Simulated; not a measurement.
# Resistivity from frozen vibrations: Ni(111) with 4 thermally displaced layers, 2x2, part 3 of 3

How much do lattice vibrations at 800 K scatter the electrons of Ni? Layers with random displacements are laid between perfect leads, and the resistance is followed against their length.

unnamed code; plane-wave DFT, PBE, PAW files, collinear spin; ballistic transport by layer matching (Landauer), zero bias; PAW set soft_1.

So far. Step 3 (With 8 displaced layers): Nearest the Fermi level spin up passes 2.35 of 2.49 channels of the lower lead and spin down 3.25 of 7.16.

## Step 4: With 12 displaced layers

System of this step: Ni(111) with 12 thermally displaced layers, 2x2. The cell holds 72 atoms: 72 Ni. Its edges and angles: a = 4.984 Å, b = 4.984 Å, c = 36.622 Å, α = 90.0°, β = 90.0°, γ = 120.0°. It derives from Ni. Regions: lead, 24 atoms (24 Ni); scattering region, 48 atoms (48 Ni). The structure is stacked along c, and the current runs across the ab planes.

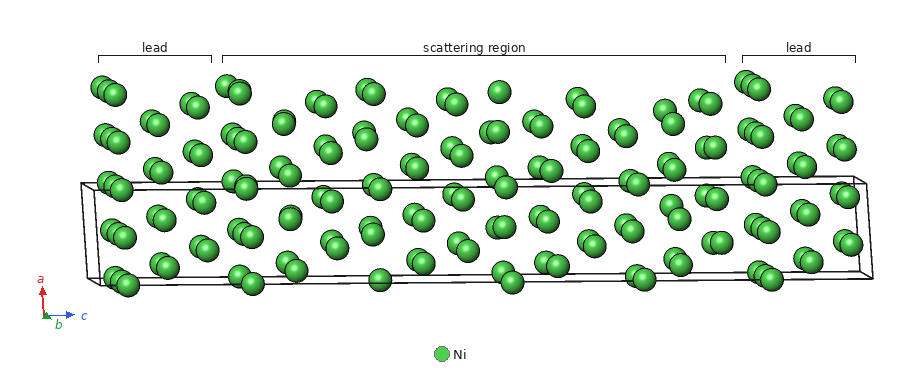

The cell of this step (nickel green). 2×1×1 cells are drawn. Some periodic images of atoms are drawn too.

Contents of input.yaml:

```yaml
crystal:
  lattice:
    - [4.9836885938, 0.0, 0.0]
    - [-2.4918442969, 4.3160009268, 0.0]
    - [0.0, 0.0, 36.6224822752]
  atoms:
    - { symbol: Ni, position: [0.0, 0.0, 0.0277777778], spin: 1.0 }
    - { symbol: Ni, position: [0.0, 0.5, 0.0277777778], spin: 1.0 }
    - { symbol: Ni, position: [0.5, 0.0, 0.0277777778], spin: 1.0 }
    - { symbol: Ni, position: [0.5, 0.5, 0.0277777778], spin: 1.0 }
    - { symbol: Ni, position: [0.1666666667, 0.3333333333, 0.0833333333], spin: 1.0 }
    - { symbol: Ni, position: [0.1666666667, 0.8333333333, 0.0833333333], spin: 1.0 }
    - { symbol: Ni, position: [0.6666666667, 0.3333333333, 0.0833333333], spin: 1.0 }
    - { symbol: Ni, position: [0.6666666667, 0.8333333333, 0.0833333333], spin: 1.0 }
    - { symbol: Ni, position: [0.3333333333, 0.1666666667, 0.1388888889], spin: 1.0 }
    - { symbol: Ni, position: [0.3333333333, 0.6666666667, 0.1388888889], spin: 1.0 }
    - { symbol: Ni, position: [0.8333333333, 0.1666666667, 0.1388888889], spin: 1.0 }
    - { symbol: Ni, position: [0.8333333333, 0.6666666667, 0.1388888889], spin: 1.0 }
    - { symbol: Ni, position: [0.0022378284, 0.9917337188, 0.1892828771], spin: 1.0 }
    - { symbol: Ni, position: [0.988572069, 0.4814889186, 0.1973763085], spin: 1.0 }
    - { symbol: Ni, position: [0.4952016016, 0.0019225555, 0.1921383775], spin: 1.0 }
    - { symbol: Ni, position: [0.4896824201, 0.4997343773, 0.1904127229], spin: 1.0 }
    - { symbol: Ni, position: [0.1714425718, 0.3308903393, 0.2467816265], spin: 1.0 }
    - { symbol: Ni, position: [0.1247401755, 0.8451496497, 0.2491922741], spin: 1.0 }
    - { symbol: Ni, position: [0.6533757425, 0.3278943581, 0.2549304211], spin: 1.0 }
    - { symbol: Ni, position: [0.6666708291, 0.8353282975, 0.2459636705], spin: 1.0 }
    - { symbol: Ni, position: [0.3767563357, 0.1877977128, 0.3084515136], spin: 1.0 }
    - { symbol: Ni, position: [0.3448401319, 0.6877785231, 0.3065624085], spin: 1.0 }
    - { symbol: Ni, position: [0.8438112644, 0.1631614475, 0.3015550136], spin: 1.0 }
    - { symbol: Ni, position: [0.8315722174, 0.6221018091, 0.3049043007], spin: 1.0 }
    - { symbol: Ni, position: [0.9839113652, 0.9759814557, 0.3627752979], spin: 1.0 }
    - { symbol: Ni, position: [0.9909734181, 0.4899383045, 0.3625221062], spin: 1.0 }
    - { symbol: Ni, position: [0.5064893413, 0.0319901737, 0.362065058], spin: 1.0 }
    - { symbol: Ni, position: [0.4681494674, 0.4552208273, 0.3575615051], spin: 1.0 }
    - { symbol: Ni, position: [0.1877616238, 0.3321678502, 0.4158981865], spin: 1.0 }
    - { symbol: Ni, position: [0.1846720052, 0.8037921068, 0.4150770284], spin: 1.0 }
    - { symbol: Ni, position: [0.6639926206, 0.3468375104, 0.4148656475], spin: 1.0 }
    - { symbol: Ni, position: [0.6359471324, 0.7963644721, 0.4186463239], spin: 1.0 }
    - { symbol: Ni, position: [0.3439266046, 0.1556950363, 0.4726655723], spin: 1.0 }
    - { symbol: Ni, position: [0.3021172229, 0.6558001423, 0.4759623645], spin: 1.0 }
    - { symbol: Ni, position: [0.8626460597, 0.219877606, 0.4700855621], spin: 1.0 }
    - { symbol: Ni, position: [0.8426561766, 0.6621638909, 0.4737580093], spin: 1.0 }
    - { symbol: Ni, position: [0.9933935706, 0.9870748136, 0.5254228245], spin: 1.0 }
    - { symbol: Ni, position: [0.0602638422, 0.4982186339, 0.5223039995], spin: 1.0 }
    - { symbol: Ni, position: [0.4948712554, 0.0156162141, 0.5264206158], spin: 1.0 }
    - { symbol: Ni, position: [0.5386784995, 0.5230866502, 0.5273642883], spin: 1.0 }
    - { symbol: Ni, position: [0.1456769523, 0.3101913448, 0.5814334294], spin: 1.0 }
    - { symbol: Ni, position: [0.1511531392, 0.8610722837, 0.5876509379], spin: 1.0 }
    - { symbol: Ni, position: [0.6280040851, 0.3061175028, 0.5785331001], spin: 1.0 }
    - { symbol: Ni, position: [0.6116701671, 0.7617900026, 0.5802328704], spin: 1.0 }
    - { symbol: Ni, position: [0.355220672, 0.1587053393, 0.6412084683], spin: 1.0 }
    - { symbol: Ni, position: [0.3438557882, 0.7072173251, 0.6394296219], spin: 1.0 }
    - { symbol: Ni, position: [0.8551069638, 0.2254526026, 0.638008182], spin: 1.0 }
    - { symbol: Ni, position: [0.8113002052, 0.6713169396, 0.6387834798], spin: 1.0 }
    - { symbol: Ni, position: [0.0106554192, 0.978773467, 0.6966286701], spin: 1.0 }
    - { symbol: Ni, position: [0.0093198506, 0.4846222172, 0.6948875341], spin: 1.0 }
    - { symbol: Ni, position: [0.510443635, 0.0540272783, 0.6925332138], spin: 1.0 }
    - { symbol: Ni, position: [0.4786891935, 0.4754522426, 0.693504975], spin: 1.0 }
    - { symbol: Ni, position: [0.1753910996, 0.3510166032, 0.7483429694], spin: 1.0 }
    - { symbol: Ni, position: [0.1466493813, 0.8007095795, 0.7477542001], spin: 1.0 }
    - { symbol: Ni, position: [0.7336240777, 0.357314637, 0.7478789977], spin: 1.0 }
    - { symbol: Ni, position: [0.6287566957, 0.8108642807, 0.749941125], spin: 1.0 }
    - { symbol: Ni, position: [0.3254541677, 0.1495229891, 0.8020634345], spin: 1.0 }
    - { symbol: Ni, position: [0.3669052739, 0.6770696216, 0.8045388737], spin: 1.0 }
    - { symbol: Ni, position: [0.8228341534, 0.1544708311, 0.7975863113], spin: 1.0 }
    - { symbol: Ni, position: [0.8233122238, 0.6420105145, 0.8028339914], spin: 1.0 }
    - { symbol: Ni, position: [0.0, 0.0, 0.8611111111], spin: 1.0 }
    - { symbol: Ni, position: [0.0, 0.5, 0.8611111111], spin: 1.0 }
    - { symbol: Ni, position: [0.5, 0.0, 0.8611111111], spin: 1.0 }
    - { symbol: Ni, position: [0.5, 0.5, 0.8611111111], spin: 1.0 }
    - { symbol: Ni, position: [0.1666666667, 0.3333333333, 0.9166666667], spin: 1.0 }
    - { symbol: Ni, position: [0.1666666667, 0.8333333333, 0.9166666667], spin: 1.0 }
    - { symbol: Ni, position: [0.6666666667, 0.3333333333, 0.9166666667], spin: 1.0 }
    - { symbol: Ni, position: [0.6666666667, 0.8333333333, 0.9166666667], spin: 1.0 }
    - { symbol: Ni, position: [0.3333333333, 0.1666666667, 0.9722222222], spin: 1.0 }
    - { symbol: Ni, position: [0.3333333333, 0.6666666667, 0.9722222222], spin: 1.0 }
    - { symbol: Ni, position: [0.8333333333, 0.1666666667, 0.9722222222], spin: 1.0 }
    - { symbol: Ni, position: [0.8333333333, 0.6666666667, 0.9722222222], spin: 1.0 }
magnetization:
  spin_polarized: true
kpoints:
  mp_grid: { grid: [5, 5, 1] }
hamiltonian:
  xc: pbe
  pseudopotentials: { kind: paw, paw: { folder: soft_1 } }
scf:
  occupations: { method: fermi_dirac, width: 0.1 }
output:
  transmission:
    leads: [[0, 4]]
    kmesh: [10, 10]
    e_range: [-0.05, 0.05]
    de: 0.05
  write_potential: true
  write_density: true
  volumetric_format: npy
```

Started as:

```
$ dft run input.yaml --threads 4 --pin off --max-ram 15360MiB --backend cpu --events-out ev --progress --plain --runs-dir out
```

Numbers of over 12 decimals in the logs are rounded to 6 here.

Log:

```text
[...]
Crystal: 72 atoms, lattice volume = 787.735 Å³
Basis set: ecut = 420 eV, 15381 PW (Γ)
Bands: 821, of which v1, the nominal top of the filled ones, is band 648 counted from 1 (647 counted from 0)
Symmetry: 1 space group operations
[...]
k-points: 13 of 25 (time reversal used)
[...]
Starting moments: Σ|m| = 72 μB on 72 of 72 sites
[...]
SCF iter  22: F=-420453.991936 eV  HF=-420453.991936 eV  |F-HF|=9.02e-8  |Δ(HF+E_count)|=   1.05e-9  Δρ=2.06e-6 (↑5.40e-7 ↓2.06e-6)  dr2=9.52e-8  dr2_m=4.55e-9  M=47.304 μB ∫|m|=53.358 μB  ethr=4.88e-12  ⟨swp⟩=7.7  Hψ=89901  notcnv=0
SCF 1 converged in 22 iterations: F = -420453.991936 eV  dr2 = 9.52e-8
[...]
transmission: 486 of 4784 steps passed
transmission: 963 of 4784 steps passed
[...]
transmission: 4784 of 4784 steps passed
[...]
SCF converged after 22 iterations
Magnetization: 47.3038 μB (671.6519 up, 624.3481 down)
Absolute magnetization: 53.4293 μB (∫|ρ↑−ρ↓|, with the PAW one-centre terms)
[...]
Per-site moments (μB) at R_I (Å): [(0.700331, 1.027886), (0.698953, 1.027886), (0.702303, 1.027886), (0.700029, 1.027886), (0.696753, 1.027886), (0.693736, 1.027886), (0.691728, 1.027886), (0.702115, 1.027886), (0.687026, 0.963019), (0.701953, 0.968103), (0.698139, 0.976899), (0.693747, 0.956382), (0.686047, 0.956382), (0.705360, 0.954262), (0.700900, 0.992591), (0.696721, 0.968103), (0.699990, 0.954262), (0.701703,  [...]
Free energy (F): -420453.991936 eV
[...]
Internal energy: -420450.175069 eV  (E = F + TS)
E sigma→0 (E₀):  -420452.083503 eV
Entropy (-TS):   -3.816867 eV (-53.012 meV/atom)
Fermi energy:    17.843347 eV
[...]
--- Band table (eV; the first three rows and the last of 26) ---
  k-point 0 ↑: bands = [... 644 lower, 17.2777, 17.2813, 17.2870, 17.2887, 17.2901, 17.2938, 17.2985, 17.3028, ... 169 higher]
  k-point 1 ↑: bands = [... 644 lower, 17.2181, 17.2258, 17.2293, 17.2379, 17.2406, 17.2534, 17.2619, 17.2770, ... 169 higher]
  k-point 2 ↑: bands = [... 644 lower, 17.2105, 17.2129, 17.2213, 17.2234, 17.2281, 17.2388, 17.2427, 17.2455, ... 169 higher]
  k-point 12 ↓: bands = [... 644 lower, 18.0159, 18.0250, 18.0416, 18.0470, 18.0562, 18.0680, 18.0790, 18.0810, ... 169 higher]
--- Transmission ---
  basis      : 199 plane waves across, 46 finite elements along
  points     : 52, standing for a mesh of 10 x 10
[...]
channels       : 2.490000e0 up, 7.160000e0 down
[...]
junction   : crystal 0 to crystal 0, 0.69 to 35.28 Å
    transmission   : 2.223888e0 up, 2.369364e0 down
[...]
```

Elapsed: 40 min, on 4 threads of Intel Xeon 6975P-C (Granite Rapids), shared host; peak memory 10 GiB.

Numbers from this step:

```yaml
free_energy: -420453.9919 eV
energy_at_zero_smearing: -420452.0835 eV
total_moment: 47.30 μB
absolute_moment: 53.43 μB
transmission_at_the_energy_nearest_the_fermi_level_spin_up: 2.224
transmission_at_the_energy_nearest_the_fermi_level_spin_down: 2.369
step_of_the_lead_s_hamiltonian: 5.4 meV
```

Per spin. Transmission, zone mean against energy, zero at the Fermi level:

```
energy (eV)  T up  T down
    -0.0500  2.21    2.18
     0.0000  2.22    2.37
     0.0500  2.26    2.18
```

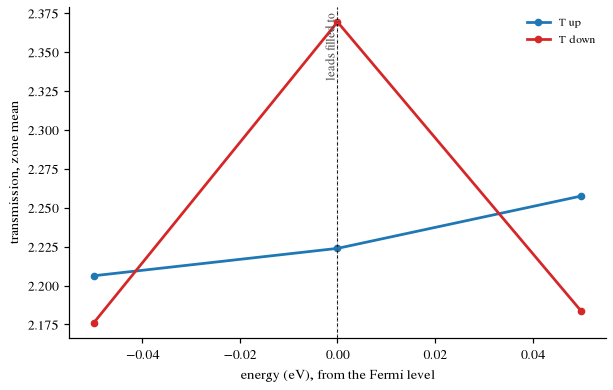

Transmission, zone mean, plotted against energy.

Nearest the Fermi level spin up passes 2.22 of 2.49 channels of the lower lead and spin down 2.37 of 7.16.

## Step 5: The fit

This step: plane-wave DFT, PBE, PAW files, collinear spin; ballistic transport by layer matching (Landauer), zero bias; resistivity from the slope of the area resistance; PAW set soft_1.

Numbers from this step:

| Quantity | Value |
| --- | --- |
| resistivity | 11.73 µΩ cm |
| intercept | -0.04913 fΩ m² |
| scatter about the fit | 0.02025 fΩ m² |

Resistance, by row:

```
run  length (Å)      T  channels N  RA (fΩ m²)  RA, spin up  RA, spin down
 n4       8.138  7.029       9.383     0.06062      0.07153         0.3972
 n8       16.28  5.519        9.39      0.1131       0.1284         0.9497
n12       24.41  4.472       9.417      0.2515       0.2961          1.669
```

Area resistance against length of the displaced region:

```
length of the displaced region (Å)  area resistance (fΩ m²)
                              8.14                   0.0606
                             16.28                    0.113
                             24.41                    0.251
```

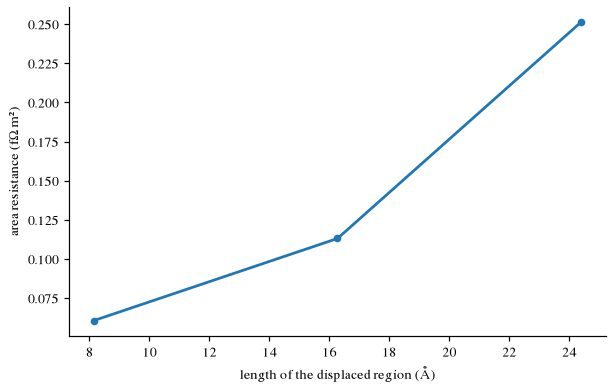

Area resistance against length of the displaced region.

The area resistance goes from 0.061 to 0.25 fΩ m² between 8.1 and 24.4 Å, a slope of 12 µΩ cm.

By hand from the end points: (0.2515 − 0.06062) fΩ m² / (24.41 − 8.14) Å = 12 µΩ cm, since 1 fΩ m² per Å is 1000 µΩ cm.

## Step 6: Results

* resistivity from the slope: 11.7 µΩ cm
* area resistance over 8.14 Å: 0.0606 fΩ m²
* area resistance over 16.3 Å: 0.113 fΩ m²
* area resistance over 24.4 Å: 0.251 fΩ m²

In words: The slope gives 12 µΩ cm. The points scatter by 0.020 fΩ m² about the line, with one random draw a length in a 2x2 cell, so the slope is a rough value. The mean square of the displacements drawn is 0.78, 0.99 and 1.2 of the nominal one at the three lengths; with each resistance scaled back by that, the slope is 8.4 µΩ cm, the value used below. Read with a model of isotropic scattering on a spherical Fermi surface and the lead's 1.7×10¹⁵ S/m², this slope means a mean free path near 58 Å; over these lengths the model's slope is 1.09 times its bulk resistivity, which would be 7.6 µΩ cm. Uncorrelated displacements put too much weight on short waves, which scatter strongly; with the sideways repeat of a small cell, one draw and three short lengths, the method is good to a factor of two or three. Spin disorder, a large part of this metal's resistivity when warm, is absent. One magnetic start was tried, and the two spins conduct in parallel without mixing.

[Logs are printed without paths, hosts, clocks, repeated set-up lines and the standing remarks that a program may print on its own settings, such as how far it seeks lower states.]

[Hosts, paths, dates, database ids (printed as entryN), source tags and the programs' standing remarks are cut or masked in the printed files.]
